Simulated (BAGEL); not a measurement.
# A workflow on singlet C3H5O+

Aim: a single-point energy (singlet C3H5O+, HF/cc-pVDZ), then a single-point energy (doublet C3H5O, UHF/cc-pVTZ), then the energy (singlet C3H5O+, HF/cc-pVTZ), then the energy (doublet C3H5O, UHF/cc-pVQZ), then a single-point energy (singlet C3H5O+, HF/cc-pVQZ) of C3H5O. 

Program for the calculation: BAGEL 1.2.2.

1 further run of the same task is left out (set aside as unsound or not needed).

## Step 1: The structure to begin with

The species is C3H5O+ (9 atoms), meant as a singlet with charge +1. As SMILES of the parent species, `O[C]1CC1`. The coordinates come from a GFN2-xTB relaxation. This is one conformer, not always the lowest. That shape belongs to the parent species and isn't relaxed for this state.

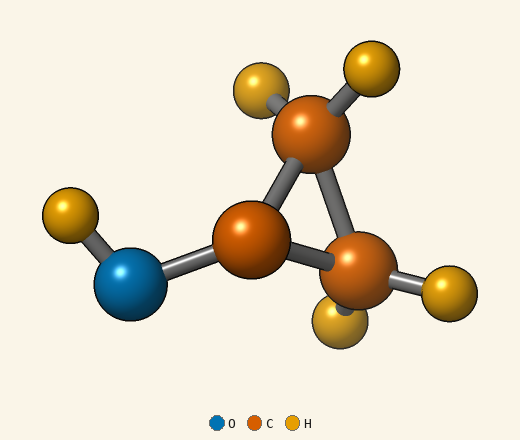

The structure, seen from a chosen angle (oxygen blue, carbon orange, hydrogen amber).

## Step 2: A single-point energy at HF/cc-pVDZ (density fitting with tzvpp-jkfit, property ionisation energy) (run 1)

Input file calc.json:

```json
{ "bagel" : [

{
  "title" : "molecule",
  "basis" : "cc-pvdz.json",
  "df_basis" : "tzvpp-jkfit",
  "angstrom" : true,
  "geometry" : [
    { "atom" : "O", "xyz" : [   -1.082030,    0.659760,   -1.341470 ] },
    { "atom" : "C", "xyz" : [   -0.509170,    0.576070,   -0.109030 ] },
    { "atom" : "C", "xyz" : [    0.848620,    0.116720,    0.229790 ] },
    { "atom" : "C", "xyz" : [   -0.387810,   -0.640910,    0.707540 ] },
    { "atom" : "H", "xyz" : [   -0.510180,    1.149840,   -1.945360 ] },
    { "atom" : "H", "xyz" : [    1.472510,   -0.332090,   -0.537010 ] },
    { "atom" : "H", "xyz" : [    1.412490,    0.659820,    0.974590 ] },
    { "atom" : "H", "xyz" : [   -0.618650,   -1.601160,    0.261220 ] },
    { "atom" : "H", "xyz" : [   -0.625780,   -0.588060,    1.759720 ] }
  ]
},
{
  "title" : "hf",
  "charge" : 1
},
{
  "title" : "print",
  "file" : "orbitals.molden",
  "orbitals" : true
}

]}
```

The basis set cc-pVDZ is read from a file made from the Basis Set Exchange's data (not shown).

Launch:

```
$ BAGEL_NUM_THREADS=1 BAGEL calc.json > calc.out
```

Output:

```text
* using 1 threads per process

  ===============================================================
  ===============================================================

  *** Geometry ***

  { "atom" : "O", "xyz" : [     -2.044740,      1.246766,     -2.535011 ] },
  { "atom" : "C", "xyz" : [     -0.962192,      1.088615,     -0.206037 ] },
  { "atom" : "C", "xyz" : [      1.603659,      0.220569,      0.434240 ] },
  { "atom" : "C", "xyz" : [     -0.732855,     -1.211144,      1.337057 ] },
  { "atom" : "H", "xyz" : [     -0.964100,      2.172883,     -3.676198 ] },
  { "atom" : "H", "xyz" : [      2.782641,     -0.627559,     -1.014802 ] },
  { "atom" : "H", "xyz" : [      2.669219,      1.246879,      1.841708 ] },
  { "atom" : "H", "xyz" : [     -1.169079,     -3.025754,      0.493634 ] },
  { "atom" : "H", "xyz" : [     -1.182553,     -1.111272,      3.325389 ] },

  Number of auxiliary basis functions:      392

  Since a DF basis is specified, we compute 2- and 3-index integrals:
    o Being stored without compression. Storage requirement is 0.021 GB

  Number of basis functions:       81
  Number of electrons      :       31

    * METHOD: MOLECULE                             0.57

  *** RHF ***

  === Nuclear Repulsion ===
   115.7941240187

      * DIIS with orbital gradients will be used.

  === RHF iteration (cc-pvdz.json) ===
      0       -190.82969751          0.01615501           0.10
      1       -190.94753835          0.01152322           0.14
      2       -191.00651547          0.00207476           0.12
      3       -191.00951676          0.00072313           0.13
      4       -191.00980543          0.00019599           0.15
      5       -191.00983675          0.00006071           0.16
      6       -191.00984068          0.00002609           0.11
      7       -191.00984134          0.00000794           0.16
      8       -191.00984143          0.00000346           0.23
      9       -191.00984144          0.00000180           0.20
     10       -191.00984145          0.00000070           0.08
     11       -191.00984145          0.00000038           0.08
     12       -191.00984145          0.00000016           0.09
     13       -191.00984145          0.00000008           0.10
     14       -191.00984145          0.00000004           0.10
     15       -191.00984145          0.00000002           0.15
     16       -191.00984145          0.00000001           0.26
     17       -191.00984145          0.00000000           0.10
    * SCF iteration converged.

    * Permanent dipole moment:
           (   -0.695498,    -0.252641,    -0.154524) a.u.

    * METHOD: HF                                   3.03

    * METHOD: PRINT                                0.01

  ===============================================================
```

Wall time 4.5 s (1 thread of Intel Xeon at 2.50GHz (Skylake/Cascade Lake), shared host); peak memory 0.09 GiB.

## Step 3: Doublet neutral C3H5O: a single-point energy at UHF/cc-pVTZ (density fitting with tzvpp-jkfit, property ionisation energy) (run 2)

Input file hf.json:

```json
{ "bagel": [

{
  "title": "molecule",
  "basis": "cc-pvtz.json",
  "df_basis": "tzvpp-jkfit",
  "angstrom": true,
  "geometry": [
    { "atom": "O", "xyz": [      -1.082030,       0.659760,      -1.341470 ] },
    { "atom": "C", "xyz": [      -0.509170,       0.576070,      -0.109030 ] },
    { "atom": "C", "xyz": [       0.848620,       0.116720,       0.229790 ] },
    { "atom": "C", "xyz": [      -0.387810,      -0.640910,       0.707540 ] },
    { "atom": "H", "xyz": [      -0.510180,       1.149840,      -1.945360 ] },
    { "atom": "H", "xyz": [       1.472510,      -0.332090,      -0.537010 ] },
    { "atom": "H", "xyz": [       1.412490,       0.659820,       0.974590 ] },
    { "atom": "H", "xyz": [      -0.618650,      -1.601160,       0.261220 ] },
    { "atom": "H", "xyz": [      -0.625780,      -0.588060,       1.759720 ] }
  ]
},

{ "title": "uhf", "nopen": 1 },

{ "title": "print", "file": "orbitals.molden", "orbitals": true }

]}
```

The basis set cc-pVTZ is read from a file made from the Basis Set Exchange's data (not shown).

Launch:

```
$ BAGEL_NUM_THREADS=1 BAGEL hf.json > hf.out
```

Output:

```text
* using 1 threads per process

  ===============================================================
  ===============================================================

  *** Geometry ***

  { "atom" : "O", "xyz" : [     -2.044740,      1.246766,     -2.535011 ] },
  { "atom" : "C", "xyz" : [     -0.962192,      1.088615,     -0.206037 ] },
  { "atom" : "C", "xyz" : [      1.603659,      0.220569,      0.434240 ] },
  { "atom" : "C", "xyz" : [     -0.732855,     -1.211144,      1.337057 ] },
  { "atom" : "H", "xyz" : [     -0.964100,      2.172883,     -3.676198 ] },
  { "atom" : "H", "xyz" : [      2.782641,     -0.627559,     -1.014802 ] },
  { "atom" : "H", "xyz" : [      2.669219,      1.246879,      1.841708 ] },
  { "atom" : "H", "xyz" : [     -1.169079,     -3.025754,      0.493634 ] },
  { "atom" : "H", "xyz" : [     -1.182553,     -1.111272,      3.325389 ] },

  Number of auxiliary basis functions:      392

  Since a DF basis is specified, we compute 2- and 3-index integrals:
    o Being stored without compression. Storage requirement is 0.113 GB

  Number of basis functions:      190
  Number of electrons      :       31

    * METHOD: MOLECULE                             1.38

  *** Open-shell HF ***

  === Nuclear Repulsion ===
   115.7941240187

      * DIIS with orbital gradients will be used.

  === UHF iteration (cc-pvtz.json) ===
      0       -191.12038489          0.02740973           0.87
      1       -191.28924423          0.01394589           0.82
      2       -191.32685014          0.00796993           0.85
      3       -191.34504787          0.00133888           0.99
      4       -191.34605713          0.00061381           0.95
      5       -191.34632281          0.00017812           1.18
      6       -191.34642240          0.00005236           1.60
      7       -191.34644304          0.00002039           1.55
      8       -191.34644810          0.00000995           1.66
      9       -191.34645012          0.00000388           0.73
     10       -191.34645061          0.00000179           0.90
     11       -191.34645075          0.00000100           1.59
     12       -191.34645080          0.00000046           0.97
     13       -191.34645081          0.00000019           0.90
     14       -191.34645081          0.00000009           1.22
     15       -191.34645081          0.00000005           1.09
     16       -191.34645081          0.00000002           1.14
     17       -191.34645081          0.00000001           0.75
     18       -191.34645081          0.00000001           1.27
    * SCF iteration converged.

    * S^2 (UHF) is 0.7598

    * Permanent dipole moment:
           (   -0.639203,    -0.043585,     0.118016) a.u.

    * METHOD: UHF                                 22.19

    * METHOD: PRINT                                0.33

  ===============================================================
```

Wall time 25 s (1 thread of Intel Xeon at 2.50GHz (Skylake/Cascade Lake), shared host); peak memory 0.22 GiB.

Runs 3 to 4 aren't shown in full; the table further down has their settings and results.

## Step 4: A single-point energy at HF/cc-pVQZ (density fitting with qzvpp-jkfit, property ionisation energy) (run 5)

Input file job.json:

```json
{ "bagel" : [

{
  "title" : "molecule",
  "basis" : "cc-pvqz.json",
  "df_basis" : "qzvpp-jkfit",
  "angstrom" : "true",
  "geometry" : [
    { "atom" : "O", "xyz" : [   -1.082030,    0.659760,   -1.341470 ] },
    { "atom" : "C", "xyz" : [   -0.509170,    0.576070,   -0.109030 ] },
    { "atom" : "C", "xyz" : [    0.848620,    0.116720,    0.229790 ] },
    { "atom" : "C", "xyz" : [   -0.387810,   -0.640910,    0.707540 ] },
    { "atom" : "H", "xyz" : [   -0.510180,    1.149840,   -1.945360 ] },
    { "atom" : "H", "xyz" : [    1.472510,   -0.332090,   -0.537010 ] },
    { "atom" : "H", "xyz" : [    1.412490,    0.659820,    0.974590 ] },
    { "atom" : "H", "xyz" : [   -0.618650,   -1.601160,    0.261220 ] },
    { "atom" : "H", "xyz" : [   -0.625780,   -0.588060,    1.759720 ] }
  ]
},
{ "title" : "hf", "charge" : 1 },
{ "title" : "print", "file" : "orbitals.molden", "orbitals" : "true" }

]}
```

The basis set cc-pVQZ is read from a file made from the Basis Set Exchange's data (not shown).

Launch:

```
$ BAGEL_NUM_THREADS=1 BAGEL job.json > job.out
```

Output:

```text
* using 1 threads per process

  ===============================================================
  ===============================================================

  *** Geometry ***

  { "atom" : "O", "xyz" : [     -2.044740,      1.246766,     -2.535011 ] },
  { "atom" : "C", "xyz" : [     -0.962192,      1.088615,     -0.206037 ] },
  { "atom" : "C", "xyz" : [      1.603659,      0.220569,      0.434240 ] },
  { "atom" : "C", "xyz" : [     -0.732855,     -1.211144,      1.337057 ] },
  { "atom" : "H", "xyz" : [     -0.964100,      2.172883,     -3.676198 ] },
  { "atom" : "H", "xyz" : [      2.782641,     -0.627559,     -1.014802 ] },
  { "atom" : "H", "xyz" : [      2.669219,      1.246879,      1.841708 ] },
  { "atom" : "H", "xyz" : [     -1.169079,     -3.025754,      0.493634 ] },
  { "atom" : "H", "xyz" : [     -1.182553,     -1.111272,      3.325389 ] },

  Number of auxiliary basis functions:      392

  Since a DF basis is specified, we compute 2- and 3-index integrals:
    o Being stored without compression. Storage requirement is 0.429 GB

  Number of basis functions:      370
  Number of electrons      :       31

    * METHOD: MOLECULE                             3.18

  *** RHF ***

  === Nuclear Repulsion ===
   115.7941240187

      * DIIS with orbital gradients will be used.

  === RHF iteration (cc-pvqz.json) ===
      0       -190.83216676          0.01163280           0.84
      1       -190.99551317          0.00742125           0.84
      2       -191.07379541          0.00139653           0.87
      3       -191.07767632          0.00057540           1.24
      4       -191.07824329          0.00012875           0.93
      5       -191.07828882          0.00004708           0.89
      6       -191.07829515          0.00002096           0.81
      7       -191.07829654          0.00000538           0.95
      8       -191.07829665          0.00000271           1.07
      9       -191.07829666          0.00000120           1.11
     10       -191.07829667          0.00000053           1.01
     11       -191.07829667          0.00000025           1.34
     12       -191.07829667          0.00000011           0.89
     13       -191.07829667          0.00000007           0.97
     14       -191.07829667          0.00000003           0.94
     15       -191.07829667          0.00000002           1.16
     16       -191.07829667          0.00000001           1.08
    * SCF iteration converged.

    * Permanent dipole moment:
           (   -0.687239,    -0.223784,    -0.164107) a.u.

    * METHOD: HF                                  18.74

    * METHOD: PRINT                                0.30

  ===============================================================
```

Wall time 23 s (1 thread of Intel Xeon at 2.50GHz (Skylake/Cascade Lake), shared host); peak memory 0.58 GiB.

## Step 5: All runs side by side

| run | level | integral approximation | partner | energy (Eh) | HOMO energy (eV) | LUMO energy (eV) | HOMO–LUMO gap (eV) | wall time |
| --- | --- | --- | --- | --- | --- | --- | --- | --- |
| 1 | HF/cc-pVDZ (density fitting with tzvpp-jkfit, property ionisation energy) | tzvpp-jkfit | cation | -191.009841 | -19.27 | -5.85 | 13.42 | 4.5 s |
| 2 | UHF/cc-pVTZ (density fitting with tzvpp-jkfit, property ionisation energy) | tzvpp-jkfit | base | -191.346451 | – | – | – | 25 s |
| 3 | HF/cc-pVTZ (density fitting with tzvpp-jkfit, property ionisation energy) | tzvpp-jkfit | cation | -191.065422 | -19.27 | -5.86 | 13.40 | 11 s |
| 4 | UHF/cc-pVQZ (density fitting with qzvpp-jkfit, property ionisation energy) | qzvpp-jkfit | base | -191.360187 | – | – | – | 51 s |
| 5 | HF/cc-pVQZ (density fitting with qzvpp-jkfit, property ionisation energy) | qzvpp-jkfit | cation | -191.078297 | -19.27 | -5.89 | 13.38 | 23 s |

## Step 6: Outcome

| quantity | value |
| --- | --- |
| run 5, HF/cc-pVQZ: total energy | -191.07830 Eh |
| run 5, HF/cc-pVQZ: HOMO energy | -19.27 eV |
| run 5, HF/cc-pVQZ: LUMO energy | -5.89 eV |
| run 5, HF/cc-pVQZ: HOMO–LUMO gap | 13.38 eV |
| vertical ionisation energy (to the singlet cation), UHF/cc-pVTZ | 7.647 eV |
| vertical ionisation energy (to the singlet cation), UHF/cc-pVQZ | 7.671 eV |

**Reading.** At UHF/cc-pVTZ: removing an electron at fixed nuclei costs 7.65 eV (176 kcal/mol). Only the singlet of the ionised species was computed; a triplet could lie lower. At UHF/cc-pVQZ: the vertical ionisation energy comes to 7.67 eV (177 kcal/mol). Over runs 1, 3, 5 the HOMO–LUMO gap runs from 13.38 eV (HF/cc-pVQZ) to 13.42 eV (HF/cc-pVDZ). All runs together took 1.9 min, the longest 51 s.
